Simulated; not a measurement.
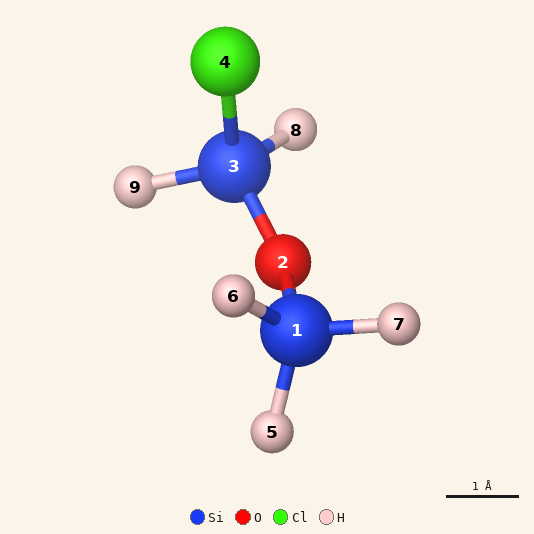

Source: calculation with the program.

The view is orthographic, and the bar gives the scale. Geometry: moved along internal coordinates away from the minimum.

Reconstruct the coordinates (Å) as seen: x to the right, y up, z towards the viewer, origin at the mean of the atomic positions.

```xyz
9
ClH5OSi2
Si   0.46  -1.21   0.89
O    0.27  -0.27  -0.44
Si  -0.41   1.07  -1.05
Cl  -0.54   2.53   0.39
H    0.12  -2.62   0.56
H   -0.42  -0.73   1.99
H    1.88  -1.12   1.30
H    0.44   1.58  -2.14
H   -1.79   0.78  -1.51
```

The run behind this (9 atoms in its input) took 0.95 s of wall time on 4 threads (processor not recorded). The program was a development build.
